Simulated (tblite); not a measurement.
Geometry relaxation, with input and output: C3H7NSi

C3H7NSi, computed with GFN2-xTB geometry optimisation, gas phase (tblite 0.8.0).

It belongs to a series of runs on one base structure; here: NH inserted into a Si-C bond.

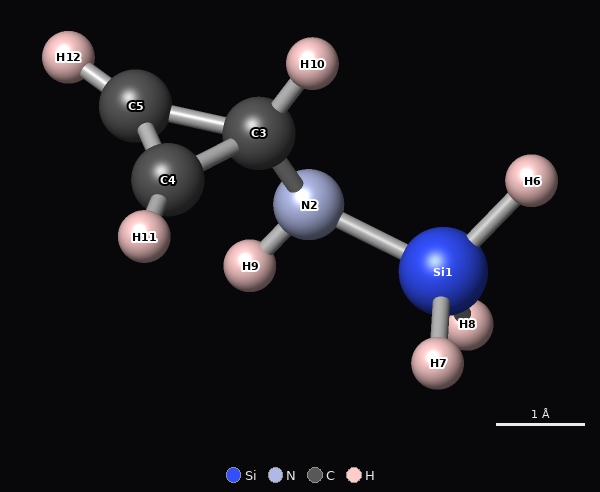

The input geometry (ball-and-stick view, seen at a tilt; atoms are numbered from 1 in the order of the input).

### The input
```
{"job": {"kind": "relax", "xc": "GFN2-xTB", "basis": "xTB"}, "charge": 0, "multiplicity": 1}
Si     1.907700     0.353500    -0.475300
N      0.257000    -0.048900    -0.693500
C     -0.811400     0.366400     0.193900
C     -1.382700    -0.568500     1.096300
C     -2.081300    -0.298400     0.050400
H      2.002000     1.825700    -0.336300
H      2.383300    -0.327500     0.740600
H      2.645700    -0.127300    -1.654700
H      0.209500    -1.051400    -0.887200
H     -0.884200     1.419000     0.462900
H     -1.284900    -1.109400     2.015900
H     -2.959600    -0.433900    -0.538900
```

The first line tells a small driver script what to run in tblite; the rest is the geometry in Å.

Run as:
```bash
OMP_NUM_THREADS=1 python <driver script> task.json out
```

### The program's output
```
step      E/eV     max force
  0    -395.89460    3.737
  1    -395.90465    4.650
  2    -396.07813    1.058
  3    -396.11098    0.758
  4    -396.14784    0.603
  5    -396.17199    0.466
  6    -396.18694    0.284
  7    -396.19862    0.290
  8    -396.20680    0.290
  9    -396.21523    0.270
 10    -396.22341    0.235
 11    -396.22973    0.192
 12    -396.23277    0.104
 13    -396.23443    0.110
 14    -396.23627    0.108
 15    -396.23852    0.180
 16    -396.24062    0.178
 17    -396.24204    0.110
 18    -396.24292    0.084
 19    -396.24360    0.068
 20    -396.24411    0.057
 21    -396.24437    0.042
 22    -396.24455    0.037
 23    -396.24474    0.039
 24    -396.24494    0.047
 25    -396.24509    0.035
 26    -396.24516    0.022
 27    -396.24522    0.020
 28    -396.24528    0.021
 29    -396.24534    0.022
 30    -396.24540    0.021
 31    -396.24546    0.022
 32    -396.24552    0.023
 33    -396.24559    0.021
 34    -396.24563    0.018
 35    -396.24566    0.016
 36    -396.24569    0.015
 37    -396.24573    0.020
 38    -396.24579    0.022
 39    -396.24584    0.020
 40    -396.24589    0.018
 41    -396.24593    0.020
 42    -396.24599    0.024
 43    -396.24607    0.026
 44    -396.24618    0.034
 45    -396.24629    0.034
 46    -396.24642    0.036
 47    -396.24654    0.031
 48    -396.24662    0.024
 49    -396.24668    0.024
 50    -396.24675    0.024
 51    -396.24684    0.034
 52    -396.24696    0.038
 53    -396.24706    0.029
 54    -396.24713    0.021
 55    -396.24717    0.020
 56    -396.24723    0.028
 57    -396.24733    0.035
 58    -396.24751    0.041
 59    -396.24772    0.041
 60    -396.24790    0.034
 61    -396.24801    0.031
 62    -396.24811    0.027
 63    -396.24824    0.037
 64    -396.24843    0.043
 65    -396.24864    0.038
 66    -396.24877    0.023
 67    -396.24881    0.018
 68    -396.24883    0.018
 69    -396.24886    0.014
 70    -396.24892    0.018
 71    -396.24896    0.017
 72    -396.24898    0.011
 73    -396.24899    0.006
```

### Trajectory as extended XYZ (Å, eV, eV/Å), 18 of the 74 frames kept, from step=0 to step=73
```
12
Properties=species:S:1:pos:R:3:forces:R:3 step=0 energy=-395.89460
Si    1.9077    0.3535   -0.4753    0.4300   0.5640   0.1940
N     0.2570   -0.0489   -0.6935    0.0950  -0.0220  -0.0930
C    -0.8114    0.3664    0.1939    1.9380   2.1480  -1.5550
C    -1.3827   -0.5685    1.0963   -0.5610  -2.1750   2.9870
C    -2.0813   -0.2984    0.0504   -2.5440  -0.7870  -1.1380
H     2.0020    1.8257   -0.3363   -0.0260  -0.3780  -0.0080
H     2.3833   -0.3275    0.7406    0.2740   0.1170   0.0080
H     2.6457   -0.1273   -1.6547   -0.1590   0.0280   0.1500
H     0.2095   -1.0514   -0.8872   -0.5250   0.3860   0.0040
H    -0.8842    1.4190    0.4629    0.9530   0.1310  -0.3850
H    -1.2849   -1.1094    2.0159    0.0140   0.0560  -0.2140
H    -2.9596   -0.4339   -0.5389    0.1120  -0.0670   0.0510
12
Properties=species:S:1:pos:R:3:forces:R:3 step=4 energy=-396.14784
Si    1.9303    0.3721   -0.4631   -0.0790  -0.1140   0.0960
N     0.2739   -0.0386   -0.7018   -0.2850   0.0040   0.1910
C    -0.8119    0.3746    0.1627    0.3360   0.3830  -0.0730
C    -1.4154   -0.5938    1.1231    0.0170  -0.2020   0.4140
C    -2.1141   -0.3202    0.0581   -0.3810  -0.0850  -0.1680
H     2.0016    1.8155   -0.3348    0.0240   0.1540   0.0490
H     2.4070   -0.3167    0.7423    0.2790   0.1010   0.0790
H     2.6354   -0.1250   -1.6447   -0.0310   0.0050   0.0270
H     0.1709   -1.0304   -0.8913   -0.1760   0.1360  -0.1770
H    -0.8160    1.4367    0.4348    0.4190  -0.3030  -0.3110
H    -1.2834   -1.1291    2.0378   -0.0800   0.0370  -0.1730
H    -2.9772   -0.4456   -0.5490   -0.0430  -0.1160   0.0450
12
Properties=species:S:1:pos:R:3:forces:R:3 step=9 energy=-396.21523
Si    1.9136    0.3663   -0.4380    0.1570   0.0460   0.0360
N     0.2595   -0.0474   -0.6812    0.1990  -0.1440  -0.1110
C    -0.8121    0.3690    0.1661   -0.0570  -0.0690  -0.0720
C    -1.4314   -0.5861    1.1339   -0.0500   0.0610  -0.0120
C    -2.1330   -0.3171    0.0653    0.0400   0.1040   0.0070
H     2.0037    1.8272   -0.3219   -0.0640  -0.1460   0.0290
H     2.4832   -0.2832    0.7604    0.0500   0.1260  -0.0450
H     2.6179   -0.1221   -1.6297   -0.0970   0.0200   0.0830
H     0.1164   -1.0086   -0.9505   -0.0310  -0.1190  -0.2110
H    -0.7188    1.4223    0.3786   -0.1120   0.1920   0.1460
H    -1.3031   -1.1410    2.0280   -0.0360  -0.0590   0.1090
H    -2.9946   -0.4799   -0.5371    0.0020  -0.0130   0.0430
12
Properties=species:S:1:pos:R:3:forces:R:3 step=13 energy=-396.23443
Si    1.9167    0.3616   -0.4244    0.0060  -0.0470  -0.0220
N     0.2715   -0.0778   -0.6798   -0.0140   0.0410   0.0240
C    -0.8033    0.3669    0.1589    0.0030  -0.0300  -0.0100
C    -1.4383   -0.5727    1.1392    0.0260   0.0020   0.0100
C    -2.1330   -0.2979    0.0679   -0.0010  -0.0590   0.0300
H     1.9922    1.8158   -0.3101   -0.0790   0.0100   0.0250
H     2.5249   -0.2494    0.7660    0.0370   0.0270   0.0600
H     2.6003   -0.1205   -1.6173    0.0450  -0.0440  -0.0770
H     0.0985   -1.0172   -1.0138    0.0250   0.0760  -0.0360
H    -0.7102    1.4278    0.3802   -0.0140  -0.1090  -0.0030
H    -1.3213   -1.1446    2.0283   -0.0260   0.0540   0.0260
H    -2.9968   -0.4928   -0.5213   -0.0080   0.0780  -0.0260
12
Properties=species:S:1:pos:R:3:forces:R:3 step=17 energy=-396.24204
Si    1.9275    0.3500   -0.4241   -0.0330   0.0330  -0.0050
N     0.2800   -0.0819   -0.6784   -0.0050  -0.0080  -0.0100
C    -0.8011    0.3544    0.1526    0.0130  -0.0440   0.1000
C    -1.4381   -0.5708    1.1461   -0.0410  -0.0740  -0.0410
C    -2.1344   -0.3052    0.0736    0.0430  -0.0040  -0.0430
H     1.9623    1.8078   -0.2984   -0.0240  -0.0210  -0.0140
H     2.5522   -0.2244    0.7814   -0.0060  -0.0040  -0.0370
H     2.6026   -0.1315   -1.6289    0.0070  -0.0040   0.0430
H     0.0969   -1.0013   -1.0545    0.0220  -0.0020  -0.0320
H    -0.7107    1.4094    0.3828    0.0190   0.0560  -0.0190
H    -1.3358   -1.1324    2.0430    0.0000   0.0420   0.0370
H    -3.0003   -0.4748   -0.5212    0.0040   0.0300   0.0210
12
Properties=species:S:1:pos:R:3:forces:R:3 step=21 energy=-396.24437
Si    1.9266    0.3496   -0.4248   -0.0030   0.0090   0.0050
N     0.2812   -0.0840   -0.6779    0.0030  -0.0140   0.0070
C    -0.7966    0.3478    0.1611    0.0020   0.0050  -0.0360
C    -1.4417   -0.5812    1.1448    0.0220   0.0070   0.0100
C    -2.1299   -0.3084    0.0693   -0.0090  -0.0010   0.0130
H     1.9493    1.8049   -0.2975   -0.0060   0.0310  -0.0170
H     2.5584   -0.2181    0.7795   -0.0080  -0.0140  -0.0230
H     2.6049   -0.1353   -1.6254    0.0090   0.0020   0.0260
H     0.0998   -0.9965   -1.0709   -0.0070  -0.0010  -0.0040
H    -0.7083    1.4075    0.3819    0.0150  -0.0340   0.0190
H    -1.3409   -1.1229    2.0538   -0.0180   0.0000   0.0100
H    -3.0015   -0.4641   -0.5198    0.0010   0.0100  -0.0100
12
Properties=species:S:1:pos:R:3:forces:R:3 step=26 energy=-396.24516
Si    1.9248    0.3541   -0.4241    0.0080  -0.0010  -0.0070
N     0.2827   -0.0889   -0.6776    0.0000   0.0030  -0.0130
C    -0.7950    0.3431    0.1592    0.0070  -0.0050   0.0160
C    -1.4402   -0.5834    1.1456   -0.0200   0.0010   0.0080
C    -2.1297   -0.3093    0.0712   -0.0040   0.0100  -0.0020
H     1.9421    1.8112   -0.3022   -0.0050   0.0010  -0.0090
H     2.5598   -0.2193    0.7743   -0.0070   0.0030   0.0120
H     2.6093   -0.1361   -1.6177    0.0140   0.0070  -0.0090
H     0.0990   -0.9963   -1.0802    0.0040  -0.0120  -0.0020
H    -0.7022    1.4003    0.3862    0.0080   0.0030   0.0050
H    -1.3483   -1.1185    2.0596   -0.0040  -0.0080   0.0000
H    -3.0010   -0.4575   -0.5204   -0.0030  -0.0030   0.0020
12
Properties=species:S:1:pos:R:3:forces:R:3 step=30 energy=-396.24540
Si    1.9254    0.3553   -0.4260   -0.0060  -0.0110  -0.0010
N     0.2828   -0.0898   -0.6800    0.0010  -0.0060   0.0200
C    -0.7931    0.3409    0.1615   -0.0010   0.0070  -0.0120
C    -1.4433   -0.5833    1.1472    0.0130  -0.0050  -0.0060
C    -2.1304   -0.3071    0.0718    0.0010   0.0040   0.0020
H     1.9393    1.8134   -0.3068   -0.0010  -0.0150  -0.0060
H     2.5564   -0.2199    0.7751   -0.0100   0.0170  -0.0050
H     2.6149   -0.1340   -1.6178    0.0020   0.0100   0.0000
H     0.1006   -0.9989   -1.0807    0.0020   0.0060   0.0080
H    -0.6987    1.3980    0.3896    0.0100  -0.0060   0.0000
H    -1.3514   -1.1194    2.0606   -0.0090  -0.0070  -0.0010
H    -3.0012   -0.4558   -0.5205   -0.0030   0.0050   0.0020
12
Properties=species:S:1:pos:R:3:forces:R:3 step=34 energy=-396.24563
Si    1.9251    0.3543   -0.4281    0.0010   0.0090  -0.0020
N     0.2837   -0.0939   -0.6783    0.0030  -0.0030  -0.0010
C    -0.7913    0.3388    0.1624   -0.0020  -0.0070   0.0090
C    -1.4444   -0.5844    1.1477    0.0020  -0.0040  -0.0070
C    -2.1311   -0.3034    0.0730    0.0030  -0.0090   0.0000
H     1.9348    1.8121   -0.3132    0.0000   0.0050  -0.0020
H     2.5528   -0.2144    0.7759    0.0060   0.0040   0.0100
H     2.6213   -0.1293   -1.6178   -0.0050  -0.0030  -0.0040
H     0.1015   -1.0007   -1.0826   -0.0100  -0.0150   0.0040
H    -0.6906    1.3945    0.3930    0.0000   0.0080   0.0010
H    -1.3583   -1.1219    2.0612    0.0000   0.0010  -0.0120
H    -3.0022   -0.4523   -0.5192    0.0030   0.0150   0.0030
12
Properties=species:S:1:pos:R:3:forces:R:3 step=39 energy=-396.24584
Si    1.9253    0.3554   -0.4300   -0.0060  -0.0050   0.0050
N     0.2848   -0.0990   -0.6774   -0.0020   0.0030   0.0000
C    -0.7888    0.3368    0.1644    0.0050  -0.0030  -0.0100
C    -1.4442   -0.5877    1.1460   -0.0090   0.0030   0.0040
C    -2.1301   -0.3027    0.0722    0.0010   0.0180  -0.0030
H     1.9318    1.8139   -0.3199   -0.0020   0.0000  -0.0020
H     2.5502   -0.2077    0.7794    0.0050   0.0100  -0.0110
H     2.6241   -0.1265   -1.6194   -0.0090  -0.0060   0.0080
H     0.0994   -1.0073   -1.0782    0.0100   0.0080   0.0110
H    -0.6855    1.3926    0.3965   -0.0010  -0.0200  -0.0020
H    -1.3626   -1.1262    2.0588    0.0080  -0.0120   0.0040
H    -3.0033   -0.4423   -0.5185   -0.0010   0.0040  -0.0050
12
Properties=species:S:1:pos:R:3:forces:R:3 step=43 energy=-396.24607
Si    1.9245    0.3567   -0.4307    0.0020   0.0120  -0.0070
N     0.2861   -0.1046   -0.6766   -0.0030   0.0010   0.0010
C    -0.7853    0.3323    0.1653   -0.0160   0.0000   0.0180
C    -1.4470   -0.5905    1.1453    0.0030  -0.0030  -0.0070
C    -2.1300   -0.2974    0.0714   -0.0180  -0.0110   0.0140
H     1.9268    1.8160   -0.3280   -0.0060  -0.0040  -0.0020
H     2.5516   -0.1958    0.7814    0.0110   0.0000   0.0010
H     2.6242   -0.1259   -1.6185   -0.0020  -0.0140   0.0010
H     0.0993   -1.0140   -1.0729    0.0230  -0.0120  -0.0050
H    -0.6778    1.3859    0.4002    0.0070   0.0220   0.0110
H    -1.3661   -1.1342    2.0560   -0.0020   0.0050  -0.0200
H    -3.0050   -0.4291   -0.5190    0.0020   0.0020  -0.0040
12
Properties=species:S:1:pos:R:3:forces:R:3 step=47 energy=-396.24654
Si    1.9224    0.3616   -0.4345    0.0040  -0.0110   0.0020
N     0.2874   -0.1153   -0.6738    0.0000   0.0010   0.0130
C    -0.7813    0.3248    0.1713    0.0040   0.0260  -0.0170
C    -1.4526   -0.5985    1.1413    0.0010  -0.0050   0.0000
C    -2.1344   -0.2872    0.0720    0.0080   0.0040  -0.0180
H     1.9141    1.8207   -0.3472   -0.0060   0.0200  -0.0050
H     2.5555   -0.1702    0.7841    0.0090  -0.0020  -0.0040
H     2.6238   -0.1301   -1.6167    0.0050  -0.0160  -0.0080
H     0.1095   -1.0322   -1.0579    0.0020   0.0090   0.0060
H    -0.6617    1.3760    0.4131    0.0030   0.0030   0.0140
H    -1.3727   -1.1521    2.0449   -0.0120  -0.0150   0.0150
H    -3.0088   -0.3983   -0.5224   -0.0180  -0.0130   0.0010
12
Properties=species:S:1:pos:R:3:forces:R:3 step=52 energy=-396.24696
Si    1.9238    0.3647   -0.4369    0.0130   0.0140  -0.0060
N     0.2898   -0.1186   -0.6680    0.0100   0.0100  -0.0060
C    -0.7798    0.3248    0.1733    0.0020  -0.0210   0.0320
C    -1.4571   -0.6031    1.1370    0.0000   0.0040  -0.0060
C    -2.1354   -0.2807    0.0682   -0.0090  -0.0130   0.0140
H     1.9053    1.8264   -0.3601    0.0060  -0.0200  -0.0100
H     2.5637   -0.1560    0.7834    0.0040   0.0040  -0.0070
H     2.6229   -0.1399   -1.6166   -0.0040   0.0020   0.0090
H     0.1155   -1.0384   -1.0463   -0.0120   0.0020   0.0030
H    -0.6521    1.3726    0.4251   -0.0110   0.0030   0.0030
H    -1.3811   -1.1655    2.0371   -0.0140   0.0140  -0.0260
H    -3.0142   -0.3869   -0.5222    0.0150   0.0000  -0.0010
12
Properties=species:S:1:pos:R:3:forces:R:3 step=56 energy=-396.24723
Si    1.9257    0.3692   -0.4411   -0.0100  -0.0110   0.0020
N     0.2933   -0.1242   -0.6629   -0.0120  -0.0010   0.0060
C    -0.7749    0.3194    0.1807   -0.0050   0.0110  -0.0090
C    -1.4624   -0.6097    1.1326   -0.0040  -0.0070   0.0110
C    -2.1368   -0.2734    0.0662    0.0070   0.0050  -0.0040
H     1.8951    1.8299   -0.3799    0.0150   0.0080  -0.0100
H     2.5702   -0.1352    0.7830    0.0100   0.0040   0.0000
H     2.6240   -0.1465   -1.6153    0.0040   0.0010  -0.0060
H     0.1200   -1.0478   -1.0323   -0.0020   0.0060  -0.0020
H    -0.6416    1.3649    0.4399   -0.0060  -0.0010   0.0050
H    -1.3943   -1.1802    2.0265   -0.0060  -0.0140   0.0230
H    -3.0170   -0.3669   -0.5234    0.0080   0.0000  -0.0160
12
Properties=species:S:1:pos:R:3:forces:R:3 step=60 energy=-396.24790
Si    1.9283    0.3741   -0.4480   -0.0070   0.0100  -0.0070
N     0.2951   -0.1272   -0.6487    0.0030  -0.0120   0.0320
C    -0.7716    0.3152    0.1979   -0.0200  -0.0050  -0.0100
C    -1.4745   -0.6236    1.1296   -0.0310   0.0000   0.0000
C    -2.1387   -0.2637    0.0641    0.0170   0.0040  -0.0160
H     1.8926    1.8358   -0.4231    0.0130   0.0090  -0.0010
H     2.5952   -0.0979    0.7771   -0.0120   0.0000   0.0080
H     2.6244   -0.1623   -1.6141   -0.0080  -0.0060  -0.0170
H     0.1227   -1.0549   -1.0084    0.0030   0.0050  -0.0100
H    -0.6331    1.3564    0.4713    0.0060  -0.0110   0.0090
H    -1.4267   -1.2114    2.0145    0.0160   0.0060   0.0050
H    -3.0125   -0.3410   -0.5383    0.0200   0.0000   0.0060
12
Properties=species:S:1:pos:R:3:forces:R:3 step=64 energy=-396.24843
Si    1.9291    0.3803   -0.4548    0.0180  -0.0010   0.0050
N     0.2991   -0.1372   -0.6317    0.0190  -0.0010   0.0010
C    -0.7695    0.3083    0.2097    0.0280  -0.0080   0.0310
C    -1.4888   -0.6339    1.1275    0.0220   0.0130  -0.0020
C    -2.1382   -0.2554    0.0594   -0.0230  -0.0130   0.0150
H     1.8896    1.8429   -0.4550    0.0070  -0.0020  -0.0010
H     2.6055   -0.0675    0.7757   -0.0190   0.0080  -0.0110
H     2.6230   -0.1723   -1.6163   -0.0240   0.0020   0.0030
H     0.1267   -1.0629   -0.9956    0.0010   0.0010  -0.0050
H    -0.6214    1.3442    0.4966    0.0040   0.0000   0.0050
H    -1.4461   -1.2314    2.0066   -0.0060   0.0110  -0.0120
H    -3.0079   -0.3157   -0.5482   -0.0280  -0.0090  -0.0290
12
Properties=species:S:1:pos:R:3:forces:R:3 step=69 energy=-396.24886
Si    1.9326    0.3869   -0.4615   -0.0020   0.0040  -0.0020
N     0.3056   -0.1453   -0.6109   -0.0060   0.0030  -0.0080
C    -0.7647    0.3014    0.2274   -0.0010   0.0020  -0.0080
C    -1.5022   -0.6437    1.1242   -0.0010  -0.0100   0.0010
C    -2.1402   -0.2467    0.0558    0.0030   0.0030  -0.0060
H     1.8902    1.8489   -0.4925    0.0020   0.0050   0.0000
H     2.6197   -0.0316    0.7713   -0.0020  -0.0020   0.0130
H     2.6155   -0.1866   -1.6184   -0.0120  -0.0030  -0.0070
H     0.1313   -1.0684   -0.9802    0.0060  -0.0020   0.0000
H    -0.6100    1.3325    0.5275    0.0080  -0.0010   0.0030
H    -1.4723   -1.2541    1.9943   -0.0070   0.0010   0.0080
H    -3.0042   -0.2939   -0.5632    0.0120  -0.0020   0.0060
12
Properties=species:S:1:pos:R:3:forces:R:3 step=73 energy=-396.24899
Si    1.9328    0.3875   -0.4609   -0.0010   0.0000   0.0010
N     0.3054   -0.1432   -0.6121    0.0000   0.0030  -0.0030
C    -0.7646    0.3016    0.2272   -0.0020  -0.0010   0.0010
C    -1.5013   -0.6443    1.1247    0.0000   0.0030  -0.0010
C    -2.1390   -0.2482    0.0556    0.0040  -0.0030   0.0030
H     1.8951    1.8501   -0.4909    0.0000  -0.0030   0.0010
H     2.6163   -0.0346    0.7736   -0.0020   0.0030  -0.0030
H     2.6091   -0.1870   -1.6214   -0.0010   0.0000   0.0020
H     0.1321   -1.0659   -0.9828    0.0010  -0.0010   0.0000
H    -0.6099    1.3327    0.5279    0.0010  -0.0010   0.0000
H    -1.4735   -1.2505    1.9981   -0.0030   0.0010  -0.0040
H    -3.0013   -0.2990   -0.5652    0.0040   0.0010   0.0040
```

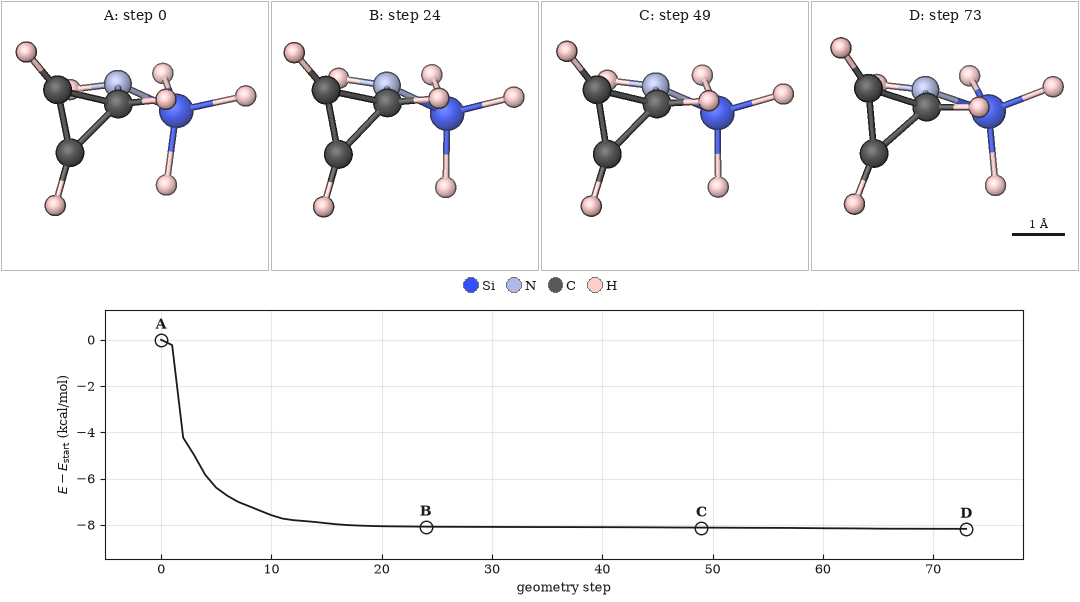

Frames of the relaxation (ball-and-stick view, seen at a tilt) above the curves, on which the letters mark them (steps are counted from 0).

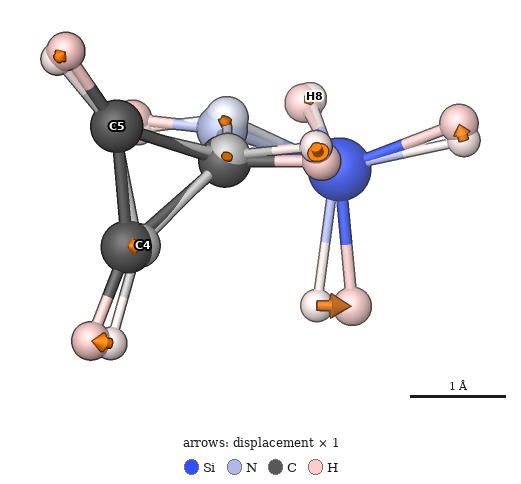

Start (faint) and end (solid) with the displacements as orange arrows, at true length (ball-and-stick view, seen at a tilt). The two geometries are laid on each other by the best rigid fit. After 73 geometry steps the energy has fallen by 8.17 kcal/mol. The largest force component goes from 3 to 0.004 eV/Å. H7 moves most after the best rigid fit: 0.38 Å. Largest moves by element: H 0.38 Å, C 0.14 Å, N 0.14 Å, Si 0.05 Å. Among the contacts that change: C3–C4 1.419 → 1.498 Å, C3–C5 1.441 → 1.490 Å, C4–C5 1.286 → 1.306 Å, N2–C3 1.450 → 1.431 Å. Among the angles that change: Si1–N2–H9 107.4° → 118.5°, N2–C3–H10 118.5° → 110.6°, N2–Si1–H7 107.9° → 115.1°. (Atoms are counted from 1 in the order of the input.)

### Key numbers

```tsv
quantity	value
outcome	converged
total energy	−396.2490 eV
hardware	1 CPU thread, shared host
peak memory	0.18 GiB
```

Cost: the GFN2-xTB geometry optimisation behind this (12 atoms in its input) needed 0.26 s on one thread of Arm Neoverse V2. The machine was shared with other jobs, which can slow a run.
